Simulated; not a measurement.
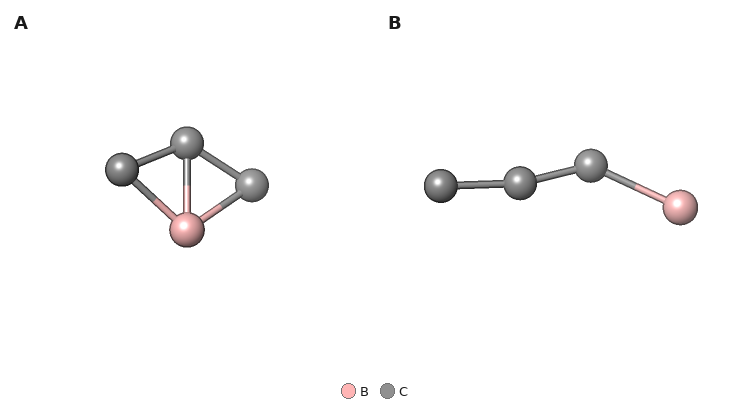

2 stationary structures of one formula. State: charge +1, singlet. Geometries: PBE0-D4/def2-TZVP. Electronic energies: RHF-CCSD(T) (frozen core)/def2-TZVPP, without zero-point energy. No frequency run is at hand to confirm each as a minimum.

Which is lowest in energy, and by how much?

Answer. B is lowest; A lies 0.468 eV above it (C2v).

Give E(B) − E(A) in eV at these levels too: PBE0-D4/def2-TZVPP; RHF-CCSD(T) (frozen core)/def2-TZVPP; PBE0-D4/def2-TZVP; r2SCAN-D4/def2-TZVPP; B3LYP-D4/def2-TZVPP; PBE-D4/def2-TZVPP; ωB97M-V/def2-TZVPP.

```json
{"level": "PBE0-D4/def2-TZVPP", "E(B) − E(A) (eV)": "+0.172"}
{"level": "RHF-CCSD(T) (frozen core)/def2-TZVPP", "E(B) − E(A) (eV)": "−0.468"}
{"level": "PBE0-D4/def2-TZVP", "E(B) − E(A) (eV)": "+0.172"}
{"level": "r2SCAN-D4/def2-TZVPP", "E(B) − E(A) (eV)": "+0.045"}
{"level": "B3LYP-D4/def2-TZVPP", "E(B) − E(A) (eV)": "−0.220"}
{"level": "PBE-D4/def2-TZVPP", "E(B) − E(A) (eV)": "+0.020"}
{"level": "ωB97M-V/def2-TZVPP", "E(B) − E(A) (eV)": "+0.097"}
```

Cost: 14 timed runs behind this (inputs of 4 atoms) needed 0.75 to 7.5 s of wall time each (median 1.9 s), on 2 threads of Intel Xeon Platinum 8488C. The hosts were shared, so the times are rough. The program was a development build.
